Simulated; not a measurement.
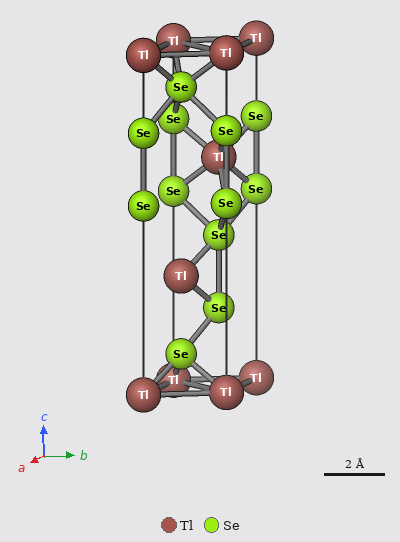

Fig. 1: The structure (ball-and-stick view of the cell 3 times as large as that of the calculation, set on its symmetry axes, seen slightly off an axis).

**Single-point calculation, with input and output: TlSe2**

The run: single-point calculation of TlSe2 (3 atoms in the cell). Method and program: DFT, PBE, plane waves, PAW, no spin polarisation.

The structure was made by swapping elements on the sites of another compound; it need not be a known phase. Some settings of this run were made unusual or wrong on purpose.

The input:
```yaml
crystal:
  lattice:
    - [1.41652031, 0.81782838, 3.88662211]
    - [-1.41652031, 0.81782838, 3.88662211]
    - [0.0, -1.63565677, 3.88662211]
  atoms:
    - { symbol: Tl, position: [0.9980177135, 0.9980177135, 0.9980177135] }
    - { symbol: Se, position: [0.2274146168, 0.2274146168, 0.2274146168] }
    - { symbol: Se, position: [0.4412676696, 0.4412676696, 0.4412676696] }
basis:
  ecutwfc: 420
kpoints:
  mp_grid: { grid: [12, 12, 12] }
hamiltonian:
  xc: pbe
scf:
  occupations: { method: gaussian, width: 0.1 }
  max_iter: 60
output:
  forces: true
  eigenvalues: true
  stress: true
```

Hardware: 1 thread of Intel Xeon (Sapphire Rapids), 176 GiB of memory available, shared host.

Run as:
```bash
dft run input.yaml --threads 1 --pin off --max-ram 2560MiB --backend cpu --events-out ev --progress --plain --runs-dir out
```

The program's output:
```
basis.fft_grid_basis auto: the FFT boxes are laid along the combinations [[1, 0, -1], [0, 1, -1], [0, 0, 1]] of the cell's own vectors, 2.833, 2.833 and 4.217 Å long. The dense box has 20×20×30 points. Along the cell's own vectors, as sized, it would have 30×30×30, 2.25 times as many. Of the 6 symmetry operations that the crystal satisfies within crystal.symmetry.tolerance (time reversal apart; of a slab, those that keep its plane) the dense box along the cell's own vectors carries 6, and the one as laid loses 4 of those. basis.fft_grid_basis: typed keeps the cell's own vectors: state it where this run's energies or levels are differenced outside the engine with another run's, or held beside a run that keeps those vectors.
Engine: dft, x86_64-unknown-linux-gnu
Pseudopotentials: kind: paw
Pseudopotential: Tl, paw, valence charge 13, recommended cutoff 420 eV (normal), Tl.paw
Pseudopotential: Se, paw, valence charge 16, recommended cutoff 420 eV (normal), Se.paw
Functional definition: PBE
  parameter kappa = 0.804
  parameter beta = 0.06672455060314922
  exchange = pbe_x(kappa = kappa, mu = beta*pi^2/3)
  correlation = pbe_c(beta = beta)
Crystal: 3 atoms, lattice volume = 27.015 Å³
Basis set: ecut = 420 eV, 529 PW (Γ), FFT grids on a1−a3, a2−a3, a3, exchange–correlation on 40×40×60 points (8 copies of the dense FFT grid, shifted against one another)
Bands: 27, of which v1, the nominal top of the filled ones, is band 23 counted from 1 (22 counted from 0)
Symmetry: 6 space group operations
Space group: R3m (ITA 160), of the structure as read, at distance tolerance 3.0e-5 Å
k-points: 189 of 1728 (time reversal used)
Non-local potential: Tl, projectors of the file, l = 0: 2, l = 1: 2, l = 2: 2, l = 3: 1
Non-local potential: Se, projectors of the file, l = 0: 2, l = 1: 2, l = 2: 3, l = 3: 1
PAW form: soft (Blöchl's): semilocal exchange-correlation on the pseudo side does not see the compensation charge
PAW one-centre angular grid: Tl, 590 points (default); XC on 64 Gauss nodes
PAW one-centre angular grid: Se, 590 points (default); XC on 64 Gauss nodes
Initial density: superposition of atomic densities (neutral atoms: chi_scale 0, normalization atom), corrected by the library's trained network
Initial wavefunctions: pseudopotential atomic-orbital guess
Functional: x = pbe(κ = 0.804, μ = 0.2195149727645171), c = pbe(β = 0.06672455060314922)
SCF iter   1: F=—  HF=-22343.006544 eV  |F-HF|=—  |Δ(HF+E_count)|=         —  Δρ=3.43e-2  dr2=4.19e-1  ethr=1.77e-3  ⟨swp⟩=7.1  Hψ=25605  notcnv=0
preconditioner: auto → Kerker (q_TF=auto, 2.970 Å⁻¹)  [metal: Δε(μ)=0.011 eV  Ē_g=18.804 eV  σ=0.100 eV  W_gap=0.06  n_scr=14 (ndim 8)  ℏωp=35.7 eV  f_vac=0.000  D(μ)=1.03/eV (n_scr^D=8)]
SCF iter   2: F=—  HF=-22342.923030 eV  |F-HF|=—  |Δ(HF+E_count)|=   8.35e-2  Δρ=1.99e-2  dr2=1.49e-1  ethr=9.31e-4  ⟨swp⟩=2.1  Hψ=7414  notcnv=0  defer=72
SCF iter   3: F=—  HF=-22342.887807 eV  |F-HF|=—  |Δ(HF+E_count)|=   3.52e-2  Δρ=5.05e-3  dr2=9.41e-3  ethr=3.32e-4  ⟨swp⟩=2.7  Hψ=8635  notcnv=0  defer=72
SCF iter   4: F=—  HF=-22342.883828 eV  |F-HF|=—  |Δ(HF+E_count)|=   3.98e-3  Δρ=1.85e-3  dr2=6.85e-4  ethr=2.09e-5  ⟨swp⟩=2.1  Hψ=10064  notcnv=0  defer=72
SCF iter   5: F=—  HF=-22342.883619 eV  |F-HF|=—  |Δ(HF+E_count)|=   2.09e-4  Δρ=3.63e-4  dr2=3.38e-5  ethr=1.52e-6  ⟨swp⟩=3.1  Hψ=10434  notcnv=0  defer=72
SCF iter   6: F=—  HF=-22342.883612 eV  |F-HF|=—  |Δ(HF+E_count)|=   7.39e-6  Δρ=9.78e-5  dr2=3.17e-6  ethr=7.52e-8  ⟨swp⟩=2.0  Hψ=9340  notcnv=0  defer=72
SCF iter   7: F=—  HF=-22342.883611 eV  |F-HF|=—  |Δ(HF+E_count)|=   7.73e-7  Δρ=3.42e-5  dr2=2.50e-7  ethr=7.04e-9  ⟨swp⟩=2.1  Hψ=9337  notcnv=0  defer=72
SCF iter   8: F=-22342.883611 eV  HF=-22342.883611 eV  |F-HF|=7.41e-9  |Δ(HF+E_count)|=   4.64e-7  Δρ=1.02e-5  dr2=2.92e-8  ethr=2.22e-10  ⟨swp⟩=10.9  Hψ=32943  notcnv=0
SCF 1 converged in 8 iterations: F = -22342.883611 eV  dr2 = 2.92e-8
  greatest PAW one-centre occupation: 1.000 electrons in one spin orbital (limit 2), on the Se atom at site 1 (counted from 0), in its partial waves of l = 2
SCF converged after 8 iterations
Free energy (F): -22342.883611 eV
Harris-Foulkes:  -22342.883611 eV  (|F-HF|=7.41e-9)
Internal energy: -22342.877889 eV  (E = F + TS)
E sigma→0 (E₀):  -22342.880750 eV
Entropy (-TS):   -0.005721 eV (-1.907 meV/atom)
Fermi energy:    36.453950 eV
--- Per-component energies (eV) ---
  E_band       = 249.612893
  E_kinetic    = 688.797089
  E_local      = -2765.717552  (includes V_loc(G=0)·N_el)
  E_nonlocal   = -860.119842
  E_hartree    = 1708.265300
  E_xc         = -479.516013
  E_vxc        = -391.796758  (∫ρ·V_xc dr)
  E_paw        = -13992.378704  (= ΣΔE_a)
  E_vpaw       = 161.914058  (= ΣTr[D̂ρ^β])
  E_aug_tail   = -0.001145  (compensation charges beyond the density's cutoff)
  E_ewald      = -6642.207023
  E_smearing   = -0.005721  (= −TS)
  E_closure    = -0.000000  (closes the sum)
  Σ components = -22342.883611   (vs F -22342.883611, Δ=0.00e0)
--- Forces (eV/Å), atoms counted from 1 ---
  atom   1  Tl    -0.00000000    -0.00000000     0.29352935
  atom   2  Se     0.00000000     0.00000001   -17.48856179
  atom   3  Se    -0.00000000    -0.00000001    17.19505721
  max |Σ_I F_I| component: 2.48e-5 eV/Å
--- Stress (GPa, compression-positive) ---
      619.322503       0.000000      -0.000000
        0.000000     619.322503      -0.000000
       -0.000000      -0.000000     700.881773
  P = ⅓ Tr σ = 646.5089 GPa (6465.089 kbar)
--- Band table (eV; the first three rows and the last of 189) ---
  k-point 0: bands = ["-15.4555", "-15.4555", "-15.3894", "-15.3193", "-15.3193", "-15.1779", "-15.1086", "-15.1086", "-15.0124", "-15.0124", "7.9680", "14.8879", "16.9525", "16.9525", "18.0200", "18.0200", "18.6293", "23.1579", "31.9268", "31.9268", "36.0390", "36.0390", "36.5347", "38.0679", "41.7897", "41.7897", "42.3719"]
  k-point 1: bands = ["-15.4552", "-15.4537", "-15.3879", "-15.3194", "-15.3157", "-15.1766", "-15.1110", "-15.1094", "-15.0133", "-15.0109", "8.1577", "14.9788", "16.8793", "17.0861", "17.1318", "17.9537", "19.6381", "23.2643", "30.6919", "31.7387", "34.8184", "35.9474", "37.4522", "38.6710", "41.0234", "41.7604", "42.7373"]
  k-point 2: bands = ["-15.4544", "-15.4487", "-15.3841", "-15.3191", "-15.3059", "-15.1730", "-15.1174", "-15.1116", "-15.0162", "-15.0067", "8.7115", "15.1193", "16.1696", "16.8874", "17.4543", "17.7910", "20.7432", "23.6945", "28.3499", "31.3321", "33.0227", "35.3173", "37.6771", "38.4871", "41.8531", "42.3616", "43.1254"]
  k-point 188: bands = ["-15.4674", "-15.4674", "-15.4329", "-15.3089", "-15.3089", "-15.1336", "-15.1175", "-15.1175", "-15.0014", "-15.0014", "10.4654", "10.8585", "16.8906", "16.8906", "17.4550", "18.1009", "18.1009", "28.9407", "32.1776", "32.1776", "35.5977", "35.7256", "35.7256", "36.9613", "40.3820", "40.3820", "41.4238"]
```

What the run reported:

```tsv
quantity	value
outcome	converged
space group (tolerance 0.01 Å)	R3m (160)
electrons treated	45
free energy	−22342.8836 eV
Fermi energy	36.454 eV
gap on the k-point mesh	none (metallic)
pressure	646.51 GPa
largest force (length of the vector)	17.489 eV/Å
wall time	18 s
peak memory	0.45 GiB
```

Diagnosis:

The input was spoiled on purpose: a lattice far too small (`crystal.lattice`). The atoms are squeezed together and the pressure is enormous. The run converged all the same; its numbers are those of the faulty input and shouldn't be used.
